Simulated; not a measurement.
# GaH3 (model cell, started as ReO3 type): phonons and vibrational spectra, part 2 of 2

Aim: the phonons of GaH3 (model cell, started as ReO3 type) at a cell relaxed beforehand at this level. After the zone centre comes a 2×2×2 q mesh on a 10×10×10 k mesh.

DFT LDA, scalar-relativistic, plane waves, PAW.

So far. Step 2 (Modes at Γ): Before it was imposed, the acoustic sum rule was missed by 4.2e-5 eV/Å². Small misses are needed for a sound result but don't prove that mesh and cutoff are converged. The lowest optical mode is real, 345 cm⁻¹.

The structure was built from a prototype and need not be the compound's stable phase.

## Step 3: Response at finite wavevector (continued)

The partial phonon density of states has structure finer than the step of the table below, so its rows give means over 200 cm⁻¹, whole bins alone (the curve runs from -118 to 1900 cm⁻¹). Peaks (cm⁻¹: height): Ga 85.6: 0.0144, 212.5: 0.0200; H 415.5: 0.0169, 1633.9: 0.00844, 1748.2: 0.00781.

Phonopy on the run's constants, 17x17x17 mesh, Gaussian sigma 14.4 cm-1. Interpolated from a 2×2×2 q mesh, rough between the solved points. The partial phonon density of states by wavenumber; means over each step; values in 1/cm⁻¹/cell:

| wavenumber (cm⁻¹) | Ga | H |
| --- | --- | --- |
| 0 | 0.00368 | 5.6e-4 |
| 200 | 0.0109 | 0.00257 |
| 400 | 2.9e-4 | 0.0113 |
| 600 | 5.2e-5 | 0.0107 |
| 800 | 5.8e-6 | 0.00484 |
| 1000 | 0 | 1.4e-4 |
| 1200 | 4.6e-6 | 0.00210 |
| 1400 | 1.1e-5 | 0.00311 |
| 1600 | 2.6e-5 | 0.00521 |
| 1800 | 8.6e-6 | 0.00439 |

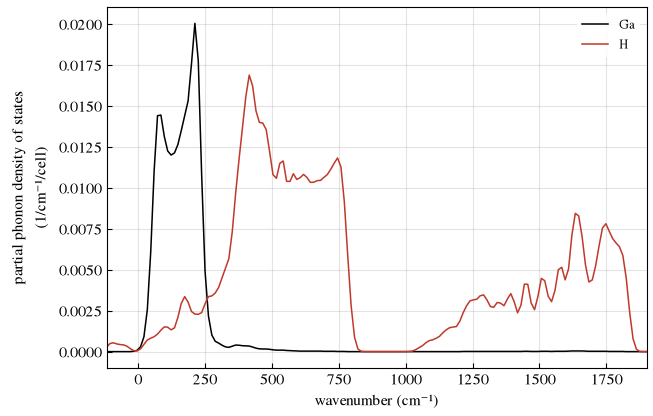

Partial phonon density of states against wavenumber.

Symmetry leaves 4 wavevectors to solve. The lowest mode among them, the acoustic zeros apart, lies at q = (0, -0.5, -0.5) and is imaginary, 121.2i cm⁻¹, so the energy falls along it.

## Step 4: Another isotope, element Ga, natural mass 69.723 amu

An isotope changes the mass and not the force constants, so no new electronic calculation is needed; the shifts show which modes move this element.

The same force constants with the mass of Ga changed from 69.723 to 70.925 u (phonopy, no LO-TO term). Both lists are sorted by frequency; levels can cross, so a row need not hold one and the same mode. Modes under 3 cm⁻¹ are left out. Isotope shifts, by row, the first 40 of 45 rows:

| q | rank | natural mass (cm⁻¹) | changed mass (cm⁻¹) |
| --- | --- | --- | --- |
| 0 0 0 | 4 | 345.4 | 345.3 |
| 0 0 0 | 5 | 345.4 | 345.3 |
| 0 0 0 | 6 | 345.4 | 345.3 |
| 0 0 0 | 7 | 473.2 | 473.2 |
| 0 0 0 | 8 | 473.2 | 473.2 |
| 0 0 0 | 9 | 473.2 | 473.2 |
| 0 0 0 | 10 | 1674 | 1674 |
| 0 0 0 | 11 | 1674 | 1674 |
| 0 0 0 | 12 | 1674 | 1674 |
| 0 0 -0.5 | 1 | 61.65 | 61.13 |
| 0 0 -0.5 | 2 | 61.65 | 61.13 |
| 0 0 -0.5 | 3 | 222.2 | 220.3 |
| 0 0 -0.5 | 4 | 414 | 414 |
| 0 0 -0.5 | 5 | 414 | 414 |
| 0 0 -0.5 | 6 | 503.1 | 503.1 |
| 0 0 -0.5 | 7 | 601.5 | 601.5 |
| 0 0 -0.5 | 8 | 601.5 | 601.5 |
| 0 0 -0.5 | 9 | 645.9 | 645.8 |
| 0 0 -0.5 | 10 | 1511 | 1511 |
| 0 0 -0.5 | 11 | 1657 | 1657 |
| 0 0 -0.5 | 12 | 1657 | 1657 |
| 0 -0.5 -0.5 | 1 | -121.2 | -121.2 |
| 0 -0.5 -0.5 | 2 | 74.26 | 73.64 |
| 0 -0.5 -0.5 | 3 | 228.9 | 226.9 |
| 0 -0.5 -0.5 | 4 | 228.9 | 226.9 |
| 0 -0.5 -0.5 | 5 | 580 | 579.9 |
| 0 -0.5 -0.5 | 6 | 580 | 579.9 |
| 0 -0.5 -0.5 | 7 | 606.6 | 606.6 |
| 0 -0.5 -0.5 | 8 | 606.6 | 606.6 |
| 0 -0.5 -0.5 | 9 | 797.8 | 797.8 |
| 0 -0.5 -0.5 | 10 | 1038 | 1038 |
| 0 -0.5 -0.5 | 11 | 1638 | 1638 |
| 0 -0.5 -0.5 | 12 | 1742 | 1742 |
| -0.5 -0.5 -0.5 | 1 | -69.4 | -69.4 |
| -0.5 -0.5 -0.5 | 2 | -69.4 | -69.4 |
| -0.5 -0.5 -0.5 | 3 | -69.4 | -69.4 |
| -0.5 -0.5 -0.5 | 4 | 246.4 | 244.3 |
| -0.5 -0.5 -0.5 | 5 | 246.4 | 244.3 |
| -0.5 -0.5 -0.5 | 6 | 246.4 | 244.3 |
| -0.5 -0.5 -0.5 | 7 | 762.4 | 762.4 |

A mode of this element alone would shift by -0.85 %. The highest zone-centre frequency without the field goes from 1674.1 to 1674.1 cm⁻¹ (-0.0 %). The product of the frequency ratios over all optical modes at Γ is 0.999; the product rule, (m/m′)^(3k/2) (M′/M)^(3/2) with k = 1 such atoms and M the mass of the cell, gives 0.999.

## Step 5: Isotope substitution, element H, natural mass 1.008 amu

The same for H, from 1.01 to 2.01 u.

The same force constants with the mass of H changed from 1.008 to 2.014 u (phonopy, no LO-TO term). Both lists are sorted by frequency; levels can cross, so a row need not hold one and the same mode. Modes under 3 cm⁻¹ are left out. Isotope shifts, by row, the first 40 of 45 rows:

| q | rank | natural mass (cm⁻¹) | changed mass (cm⁻¹) |
| --- | --- | --- | --- |
| 0 0 0 | 4 | 345.4 | 248.7 |
| 0 0 0 | 5 | 345.4 | 248.7 |
| 0 0 0 | 6 | 345.4 | 248.7 |
| 0 0 0 | 7 | 473.2 | 334.7 |
| 0 0 0 | 8 | 473.2 | 334.7 |
| 0 0 0 | 9 | 473.2 | 334.7 |
| 0 0 0 | 10 | 1674 | 1188 |
| 0 0 0 | 11 | 1674 | 1188 |
| 0 0 0 | 12 | 1674 | 1188 |
| 0 0 -0.5 | 1 | 61.65 | 61.27 |
| 0 0 -0.5 | 2 | 61.65 | 61.27 |
| 0 0 -0.5 | 3 | 222.2 | 220.3 |
| 0 0 -0.5 | 4 | 414 | 293.9 |
| 0 0 -0.5 | 5 | 414 | 293.9 |
| 0 0 -0.5 | 6 | 503.1 | 355.9 |
| 0 0 -0.5 | 7 | 601.5 | 425.6 |
| 0 0 -0.5 | 8 | 601.5 | 425.6 |
| 0 0 -0.5 | 9 | 645.9 | 460.7 |
| 0 0 -0.5 | 10 | 1511 | 1069 |
| 0 0 -0.5 | 11 | 1657 | 1175 |
| 0 0 -0.5 | 12 | 1657 | 1175 |
| 0 -0.5 -0.5 | 1 | -121.2 | -85.78 |
| 0 -0.5 -0.5 | 2 | 74.26 | 74.07 |
| 0 -0.5 -0.5 | 3 | 228.9 | 226.9 |
| 0 -0.5 -0.5 | 4 | 228.9 | 226.9 |
| 0 -0.5 -0.5 | 5 | 580 | 413.9 |
| 0 -0.5 -0.5 | 6 | 580 | 413.9 |
| 0 -0.5 -0.5 | 7 | 606.6 | 429.1 |
| 0 -0.5 -0.5 | 8 | 606.6 | 429.1 |
| 0 -0.5 -0.5 | 9 | 797.8 | 564.4 |
| 0 -0.5 -0.5 | 10 | 1038 | 734.5 |
| 0 -0.5 -0.5 | 11 | 1638 | 1162 |
| 0 -0.5 -0.5 | 12 | 1742 | 1232 |
| -0.5 -0.5 -0.5 | 1 | -69.4 | -49.1 |
| -0.5 -0.5 -0.5 | 2 | -69.4 | -49.1 |
| -0.5 -0.5 -0.5 | 3 | -69.4 | -49.1 |
| -0.5 -0.5 -0.5 | 4 | 246.4 | 246.4 |
| -0.5 -0.5 -0.5 | 5 | 246.4 | 246.4 |
| -0.5 -0.5 -0.5 | 6 | 246.4 | 246.4 |
| -0.5 -0.5 -0.5 | 7 | 762.4 | 539.3 |

A mode of this element alone would shift by -29.26 %. The highest zone-centre frequency without the field goes from 1674.1 to 1187.6 cm⁻¹ (-29.1 %). The product of the frequency ratios over all optical modes at Γ is 0.047; the product rule, (m/m′)^(3k/2) (M′/M)^(3/2) with k = 3 such atoms and M the mass of the cell, gives 0.047.

## Step 6: Summary of results

```yaml
space_group_within_0p01_a: Pm-3m
volume_per_atom: 10.2 Å³
electronic_character: no gap on this mesh
highest_optical_mode_at_the_zone_centre_no_lo_to_term: 1674 cm⁻¹
lowest_optical_zone_centre_mode: 345 cm⁻¹
lowest_mode_on_the_q_mesh_acoustic_modes_at_gamma_apart: -121 cm⁻¹
highest_frequency_on_the_path_or_at_a_solved_wavevector: 1836 cm⁻¹
imaginary_modes_on_the_2x2x2_q_mesh: yes
```

In words: Modes are clearly imaginary (beyond 10i cm⁻¹) at 2 of the 4 irreducible wavevectors, most at q = (0, -0.5, -0.5) (121.2i cm⁻¹), so this structure is not a minimum of the energy. The optical modes at Γ span 345 to 1674 cm⁻¹. The highest mode in this list at Γ, 1674.1 cm⁻¹, is mostly motion of H (99 % of the kinetic energy). The q mesh stands for a supercell only 6.9 Å across, so branches between the solved wavevectors are rough. With no gap, or one that is small against the smearing, the frequencies hang on the k mesh and the smearing, most of all near Kohn anomalies. The starting cell was built on a prototype and not taken from a measurement, so the phase need not exist. These are harmonic frequencies at zero temperature: anharmonic shifts, linewidths and thermal expansion are left out.

Cost of the run (DFPT phonons, LDA, GaH3, 4 atoms, k-mesh 10×10×10, cutoff 420 eV, q-mesh 2×2×2): 29 s of wall time on 4 threads of Arm Neoverse V2, shared host.

[Logs are printed without paths, hosts, clocks, repeated set-up lines and the standing remarks that a program may print on its own settings, such as how far it seeks lower states.]

[Hosts, paths, dates, database ids (printed as entryN), source tags and the programs' standing remarks are cut or masked in the printed files.]
